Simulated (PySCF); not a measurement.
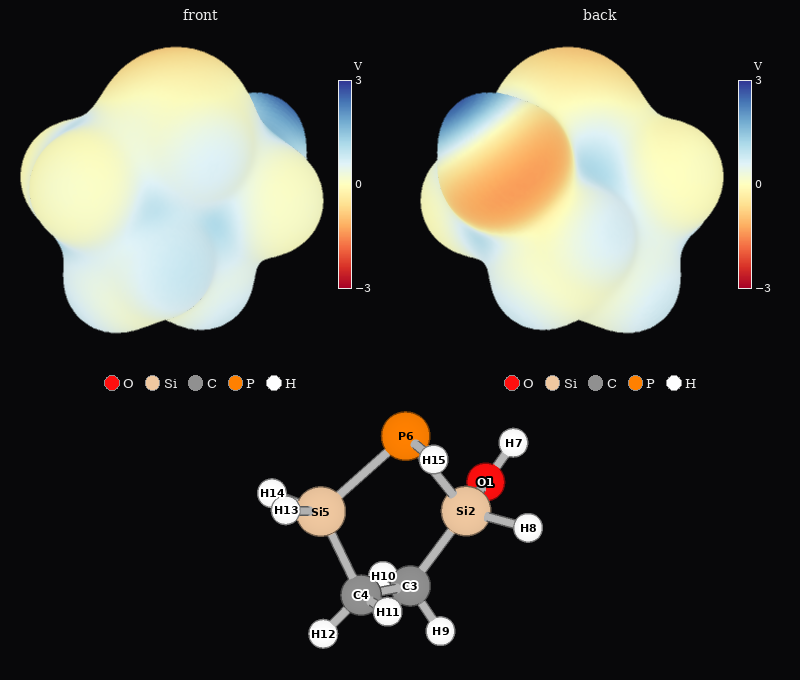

C2H9OPSi2. The electrostatic potential painted on the density surface at 0.002 e/bohr³, seen from the front and from behind; the colour scale runs from red (negative) to blue (positive). The bare structure is drawn below in the same view.

Geometry: PBE0-D3(BJ)/def2-SVP.

Computed with PySCF 2.14.0, CAM-B3LYP/def2-SVPD, SCF density, gas phase.

```xyz
15

O     2.4817   -0.7221   -1.3552
Si    1.4354   -0.5704   -0.0652
C    -0.2820   -1.0064   -0.7121
C    -1.3776   -0.2582    0.0580
Si   -0.8966    1.5717    0.1868
P     1.3123    1.5707    0.7131
H     3.4048   -0.5090   -1.1907
H     1.8659   -1.4483    1.0707
H    -0.4346   -2.0986   -0.6972
H    -0.2836   -0.7095   -1.7763
H    -1.4668   -0.6483    1.0876
H    -2.3693   -0.3833   -0.4086
H    -1.6957    2.3258    1.2002
H    -1.0501    2.2402   -1.1428
H     1.0687    1.1310    2.0528
```

Describe the electrostatic potential map.

The most negative region (about −1.3 V) lies over O1, the most positive (about +2.5 V) over H7. O1 is a likely acceptor of a hydrogen bond.

Timing: the TDDFT CAM-B3LYP/def2-SVPD run behind this (15 atoms in its input) took 32 s of wall time on one thread of Intel Xeon Platinum 8581C, with a peak memory of 1 GiB. The host was shared with other jobs.
